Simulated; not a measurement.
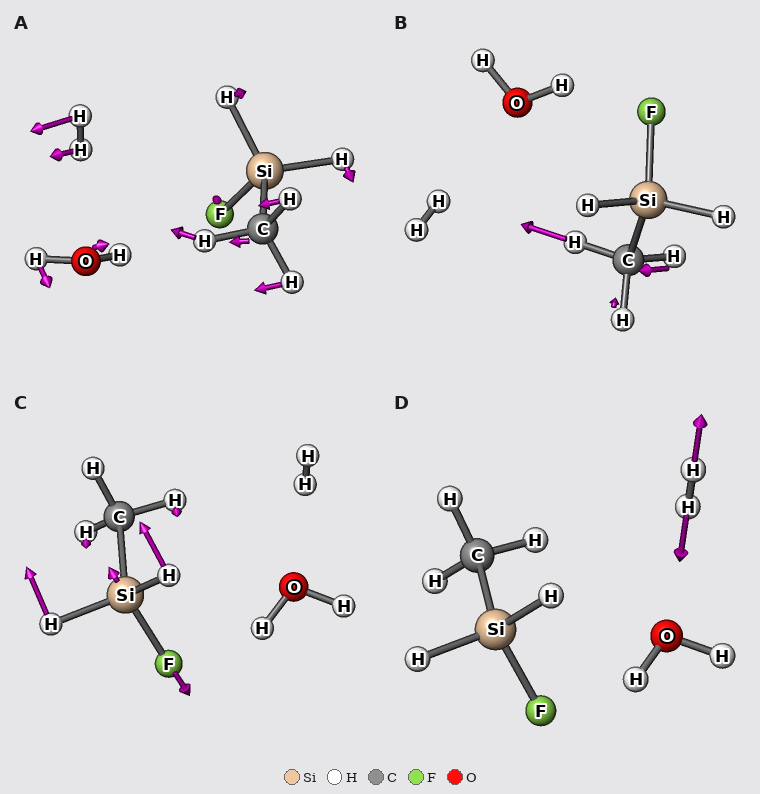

4 normal modes of one molecule or complex, as arrows. Harmonic vibrations computed with RKS PBE0-D4/def2-TZVP at a stationary point of the same level.

Match the panels to the wavenumbers 75 cm⁻¹, 835 cm⁻¹, 3147 cm⁻¹, 4366 cm⁻¹.

Answer. A: 75 cm⁻¹
B: 3147 cm⁻¹, out-of-phase stretching of 2 C–H bonds
C: 835 cm⁻¹, F–Si stretching
D: 4366 cm⁻¹, H–H stretching

Run time: a run of the PBE0-D4/def2-TZVP vibrational analysis behind this (13 atoms in its input) took 1.9 min on 8 threads of Arm Neoverse N1. The host was shared with other jobs. The program was a development build.
